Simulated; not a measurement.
CH₆OSn: geometry relaxation

System: CH₆OSn.
Method: RKS r2SCAN/def2-SVP.

It belongs to a series of runs on one base structure; here: start relaxed. Figures and captions count atoms from 1; the log counts them from 0 in places.

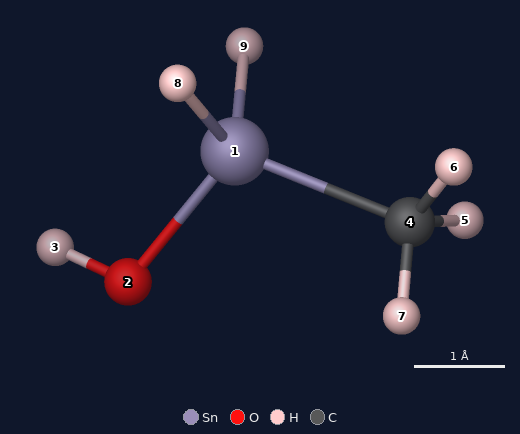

*The structure as given in the input (ball-and-stick view, seen at a tilt; atoms are numbered from 1 in the order of the input). Sticks mark near contacts.*

Bond lengths as drawn: C–H 1.11 Å, C–Sn 2.15 Å, H–O 1.01 Å, H–Sn 1.74 Å and O–Sn 1.96 Å.

Input:
```yaml
crystal:
  periodic: [false, false, false]
  atoms:
    - { symbol: Sn, position_ang: [0.0, 0.0, 0.0] }
    - { symbol: O, position_ang: [0.0, 0.0, 1.96] }
    - { symbol: H, position_ang: [-0.9095, -0.2814, 2.2971] }
    - { symbol: C, position_ang: [2.0274, 0.0, -0.716] }
    - { symbol: H, position_ang: [2.3751, -1.0463, -0.8441] }
    - { symbol: H, position_ang: [2.076, 0.5276, -1.6913] }
    - { symbol: H, position_ang: [2.6794, 0.5187, 0.0175] }
    - { symbol: H, position_ang: [-0.8195, 1.4198, -0.5794] }
    - { symbol: H, position_ang: [-0.8195, -1.4198, -0.5794] }
basis:
  gaussian: { orbitals: def2-SVP }
hamiltonian:
  xc: r2scan
relax:
  f_tol: 0.02
  max_steps: 40
output:
  orbitals: {}
```

Hardware: 2 threads of Arm Neoverse V2, 24 GiB of memory available, shared host.

Launched with:
```bash
dft run input.yaml --threads 2 --pin off --max-ram 3072MiB --backend cpu --events-out ev --progress --plain --runs-dir out
```

The program's output:
```
The last accepted step is kept in [file] (removed where the run ends without a failure and the disk answers)
Engine: dft, aarch64-unknown-linux-gnu
Functional definition: r2SCAN
  parameter k0 = 0.174
  parameter k1 = 0.065
  parameter a1 = 4.9479
  exchange = r2scan_x(k0 = k0, k1 = k1, a1 = a1)
  correlation = r2scan_c
940 factors; their error is unknown
mean field evaluation 1: about -9000.6278 eV, gradient 6.9e1 eV
mean field evaluation 2: about -8958.0853 eV, gradient 1.5e2 eV
mean field evaluation 4: about -9010.4645 eV, gradient 1.2e1 eV
mean field evaluation 8: about -9010.8168 eV, gradient 1.4e-1 eV
mean field evaluation 16: about -9010.7961 eV, gradient 6.1e-5 eV
mean field -9010.79614719 eV, -331.1406506723 hartree, gradient 6.1e-5 eV, S^2 0.000000; 0 other end points of the search recorded, 0 dependent functions left out
the calculation of the forces begins
reference -9010.79615851 eV, -331.1406510884 hartree; 21, 21 occupied and 63, 63 virtual orbitals, 940 factors
relax step   1: F+E_penalty+E_count = -9010.79614719 eV  Δ(F+E_penalty+E_count) = +0.000e0 eV  max|allowed force component| = 1.746e0 eV/Å  Δτ_max = 0.0000 Å  (26 SCF iters, accepted)
these checks for a lower state are left out or cut short: starts, cluster_reference, orbital_swaps, neighbouring_geometries, increment
940 factors; their error is unknown
mean field -9010.87462462 eV, -331.1435346646 hartree, gradient 2.3e-5 eV, S^2 0.000000; 0 other end points of the search recorded, 0 dependent functions left out
the calculation of the forces begins
reference -9010.87463601 eV, -331.1435350831 hartree; 21, 21 occupied and 63, 63 virtual orbitals, 940 factors
relax step   2: F+E_penalty+E_count = -9010.87462462 eV  Δ(F+E_penalty+E_count) = -7.848e-2 eV  max|allowed force component| = 6.095e-1 eV/Å  Δτ_max = 0.1100 Å  (28 SCF iters, accepted)
these checks for a lower state are left out or cut short: starts, cluster_reference, orbital_swaps, neighbouring_geometries, increment
940 factors; their error is unknown
mean field -9010.89713066 eV, -331.1443617462 hartree, gradient 2.0e-5 eV, S^2 0.000000; 0 other end points of the search recorded, 0 dependent functions left out
the calculation of the forces begins
reference -9010.89714204 eV, -331.1443621647 hartree; 21, 21 occupied and 63, 63 virtual orbitals, 940 factors
relax step   3: F+E_penalty+E_count = -9010.89713066 eV  Δ(F+E_penalty+E_count) = -2.251e-2 eV  max|allowed force component| = 1.323e-1 eV/Å  Δτ_max = 0.0955 Å  (28 SCF iters, accepted)
these checks for a lower state are left out or cut short: starts, cluster_reference, orbital_swaps, neighbouring_geometries, increment
940 factors; their error is unknown
mean field evaluation 32: about -9010.9144 eV, gradient 1.4e0 eV
mean field -9010.89927054 eV, -331.1444403853 hartree, gradient 1.4e-5 eV, S^2 0.000000; 0 other end points of the search recorded, 0 dependent functions left out
the calculation of the forces begins
reference -9010.89928191 eV, -331.1444408035 hartree; 21, 21 occupied and 63, 63 virtual orbitals, 940 factors
relax step   4: F+E_penalty+E_count = -9010.89927054 eV  Δ(F+E_penalty+E_count) = -2.140e-3 eV  max|allowed force component| = 7.718e-2 eV/Å  Δτ_max = 0.0243 Å  (28 SCF iters, accepted)
these checks for a lower state are left out or cut short: starts, cluster_reference, orbital_swaps, neighbouring_geometries, increment
940 factors; their error is unknown
mean field -9010.90009051 eV, -331.1444705189 hartree, gradient 1.9e-5 eV, S^2 0.000000; 0 other end points of the search recorded, 0 dependent functions left out
the calculation of the forces begins
reference -9010.90010189 eV, -331.1444709369 hartree; 21, 21 occupied and 63, 63 virtual orbitals, 940 factors
relax step   5: F+E_penalty+E_count = -9010.90009051 eV  Δ(F+E_penalty+E_count) = -8.200e-4 eV  max|allowed force component| = 1.907e-2 eV/Å  Δτ_max = 0.0369 Å  (28 SCF iters, accepted)
```

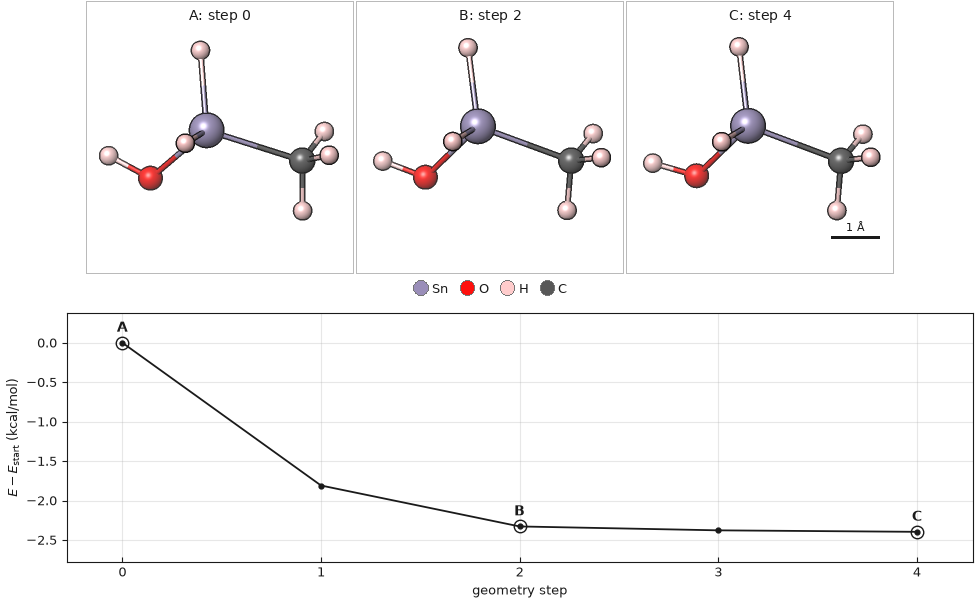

*Frames of the relaxation (ball-and-stick view, seen at a tilt) above the curves, on which the letters mark them (the first geometry is step 0 here and step 1 in the log).*

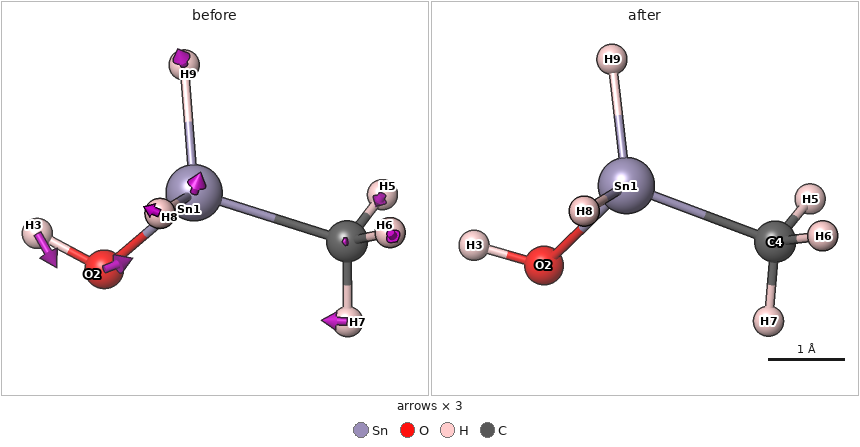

*Before (left) and after (right) the relaxation, at one scale (ball-and-stick view, seen at a tilt). The pink arrows give the displacements, magnified 3 times.*

The energy falls by 2.40 kcal/mol in 4 geometry steps. Largest force component: 1.7 eV/Å at the start, 0.019 eV/Å at the end. H3 moves most after the best rigid fit: 0.18 Å. Largest moves by element: H 0.18 Å, O 0.15 Å, Sn 0.12 Å, C 0.03 Å. Distances before and after: O2–H3 1.010 → 0.966 Å, Sn1–O2 1.960 → 2.000 Å, Sn1–H8 1.739 → 1.724 Å, C4–H5 1.110 → 1.099 Å. Among the angles that change: O2–Sn1–C4 109.5° → 101.8°, C4–Sn1–H9 109.5° → 113.7°, C4–Sn1–H8 109.5° → 113.2°. (Atoms are counted from 1 in the order of the input.)

```
940 factors; their error is unknown
mean field -9010.90009051 eV, -331.1444705189 hartree, gradient 1.9e-5 eV, S^2 0.000000; 1 other end points of the search recorded, 0 dependent functions left out
the calculation of the forces begins
reference -9010.90010189 eV, -331.1444709369 hartree; 21, 21 occupied and 63, 63 virtual orbitals, 940 factors
Total energy: -9010.90010189 eV, -331.1444709369 hartree
Atom 0 at    -0.046888    -0.024019    -0.105774 Å, force    -0.003574     0.002770    -0.016695 eV/Å
Atom 1 at     0.097185    -0.089114     1.887669 Å, force     0.019068     0.000032     0.011364 eV/Å
Atom 2 at    -0.767335    -0.168223     2.311912 Å, force    -0.012574     0.001111     0.006636 eV/Å
Atom 3 at     2.013050    -0.002183    -0.693013 Å, force    -0.012561     0.002599     0.007463 eV/Å
Atom 4 at     2.391444    -1.030720    -0.774821 Å, force     0.003381     0.005968     0.000721 eV/Å
Atom 5 at     2.144450     0.512449    -1.655441 Å, force     0.000542    -0.004368     0.003662 eV/Å
Atom 6 at     2.579528     0.529538     0.085425 Å, force     0.000520    -0.004378    -0.006817 eV/Å
Atom 7 at    -0.895478     1.409067    -0.549983 Å, force     0.003898    -0.000255     0.000134 eV/Å
Atom 8 at    -0.906556    -1.418195    -0.641574 Å, force     0.001299    -0.003479    -0.006468 eV/Å
Dipole moment:    -0.123167    -0.013347    -0.255299 e Å
```

Trajectory as extended XYZ (Å, eV, eV/Å), 5 frames, from step=1 to step=5:
```
9
Properties=species:S:1:pos:R:3:forces:R:3 step=1 energy=-9010.79615
Sn    0.0000    0.0000    0.0000   -0.1719   0.0279  -1.4069
O     0.0000    0.0000    1.9600   -1.6646  -0.5653   1.4688
H    -0.9095   -0.2814    2.2971    1.7458   0.5482  -0.5600
C     2.0274    0.0000   -0.7160    0.2725  -0.0334   0.1343
H     2.3751   -1.0463   -0.8441   -0.0687   0.3599   0.0482
H     2.0760    0.5276   -1.6913   -0.0214  -0.1611   0.3162
H     2.6794    0.5187    0.0175   -0.1452  -0.1672  -0.2685
H    -0.8195    1.4198   -0.5794    0.0337  -0.1227   0.1380
H    -0.8195   -1.4198   -0.5794    0.0198   0.1136   0.1299
9
Properties=species:S:1:pos:R:3:forces:R:3 step=2 energy=-9010.87463
Sn   -0.0369   -0.0063   -0.1034    0.0922  -0.0039   0.2590
O     0.0508   -0.0199    1.8950   -0.5797  -0.1924   0.3306
H    -0.8159   -0.2591    2.2864    0.6095   0.1847  -0.2625
C     2.0354   -0.0035   -0.6803   -0.0470   0.0080  -0.2224
H     2.4036   -1.0354   -0.7990   -0.0670   0.0840   0.0120
H     2.0992    0.5156   -1.6504    0.1371  -0.0591   0.0366
H     2.6721    0.5225    0.0496   -0.2156  -0.0204   0.0229
H    -0.8898    1.4196   -0.5567    0.0350  -0.0022  -0.0868
H    -0.9091   -1.4149   -0.5768    0.0355   0.0013  -0.0894
9
Properties=species:S:1:pos:R:3:forces:R:3 step=3 energy=-9010.89713
Sn   -0.0464   -0.0127   -0.1027    0.0230  -0.0127   0.1323
O     0.0833   -0.0456    1.9022   -0.0735  -0.0196  -0.1158
H    -0.7753   -0.2270    2.3128    0.0954   0.0315  -0.0565
C     2.0125   -0.0017   -0.6992    0.0777   0.0779  -0.0177
H     2.3861   -1.0314   -0.7910   -0.0082   0.0048   0.0220
H     2.1577    0.5200   -1.6602   -0.0611  -0.0435   0.1185
H     2.5840    0.5196    0.0862   -0.0295  -0.0448  -0.0666
H    -0.8855    1.4134   -0.5756   -0.0172   0.0208  -0.0001
H    -0.9070   -1.4160   -0.6081   -0.0066  -0.0143  -0.0162
9
Properties=species:S:1:pos:R:3:forces:R:3 step=4 energy=-9010.89927
Sn   -0.0486   -0.0172   -0.1045    0.0232  -0.0115   0.0319
O     0.0955   -0.0562    1.8932   -0.0772  -0.0140  -0.0246
H    -0.7664   -0.2049    2.3080    0.0638   0.0202  -0.0117
C     2.0106   -0.0026   -0.6922    0.0283   0.0197  -0.0243
H     2.3856   -1.0309   -0.7911   -0.0071  -0.0002   0.0114
H     2.1461    0.5247   -1.6479   -0.0093  -0.0080   0.0212
H     2.5833    0.5150    0.0918   -0.0132  -0.0098  -0.0083
H    -0.8896    1.4112   -0.5747   -0.0075   0.0002   0.0090
H    -0.9072   -1.4205   -0.6184   -0.0010   0.0033  -0.0048
9
Properties=species:S:1:pos:R:3:forces:R:3 step=5 energy=-9010.90009
Sn   -0.0469   -0.0240   -0.1058   -0.0036   0.0028  -0.0167
O     0.0972   -0.0891    1.8877    0.0191   0.0000   0.0114
H    -0.7673   -0.1682    2.3119   -0.0126   0.0011   0.0066
C     2.0130   -0.0022   -0.6930   -0.0126   0.0026   0.0075
H     2.3914   -1.0307   -0.7748    0.0034   0.0060   0.0007
H     2.1444    0.5124   -1.6554    0.0005  -0.0044   0.0037
H     2.5795    0.5295    0.0854    0.0005  -0.0044  -0.0068
H    -0.8955    1.4091   -0.5500    0.0039  -0.0003   0.0001
H    -0.9066   -1.4182   -0.6416    0.0013  -0.0035  -0.0065
```

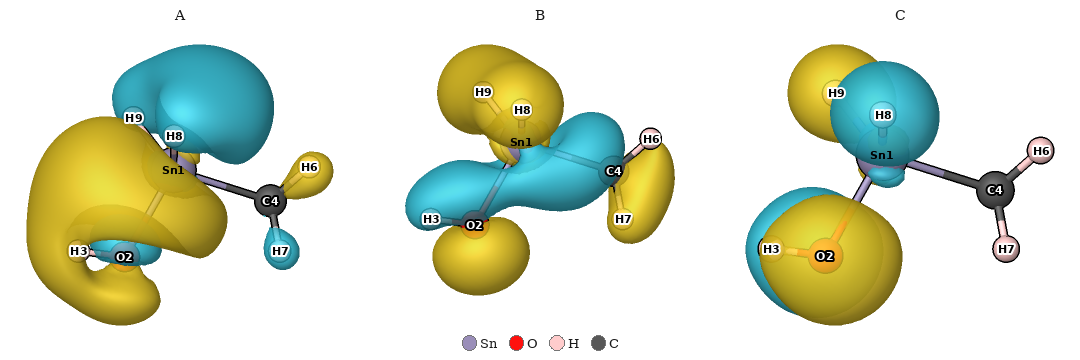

*Three frontier orbitals at ±0.08 Å⁻³ᐟ² (yellow and cyan are the two phases).*

B is the HOMO−1 (−7.32 eV). It lies mainly on O2 (40 %), Sn1 (20 %), C4 (15 %) and H9 (10 %). C is the HOMO (−6.46 eV). A is the LUMO (−0.34 eV). Its weight (Hirshfeld) is mainly on Sn1 (55 %) and O2 (20 %). The HOMO–LUMO gap is 6.12 eV between the orbital energies.

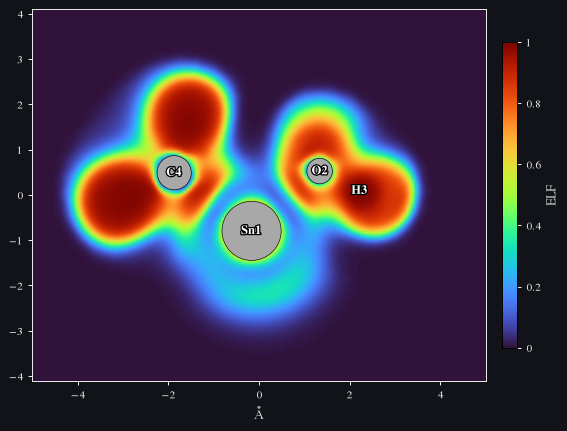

*ELF on the plane of atoms Sn1, O2 and H3. Grey discs, where drawn, cover atomic cores.*

The section cuts through Sn, O, H and C sites. Sn–O (2.00 Å): the ELF peaks at about 0.85 in the valence shell of O, 0.5 Å from its nucleus, and drops to about 0.15 between the two atoms. C–Sn (2.14 Å): the ELF peaks at about 0.90 in the valence shell of C, 0.7 Å from its nucleus, and drops to about 0.20 between the two atoms.

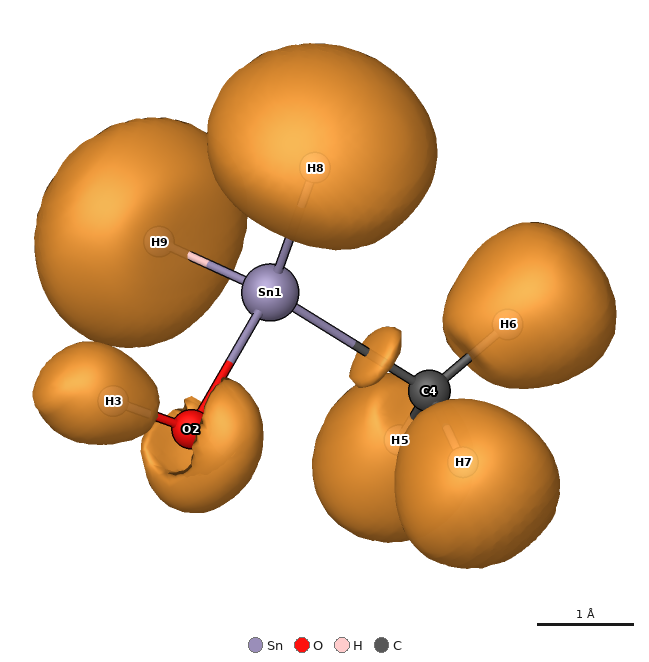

*Isosurface of the ELF at 0.85 (orange), seen at a tilt. Only the valence region is drawn (cores and ρ < 0.01 e/Å³ removed).*

Values along some short contacts: Sn–O (2.00 Å): the ELF peaks at about 0.85 in the valence shell of O, 0.5 Å from its nucleus, and drops to about 0.15 between the two atoms. C–Sn (2.14 Å): the ELF peaks at about 0.90 in the valence shell of C, 0.7 Å from its nucleus, and drops to about 0.20 between the two atoms.

Results in brief:

```csv
quantity,value
outcome,converged
total energy,−9010.9001 eV
mean-field energy,−9010.9001 eV
largest force (length of the vector) at the end,0.022 eV/Å
wall time,15 s (CPU time 29 s)
peak memory,0.14 GiB
```
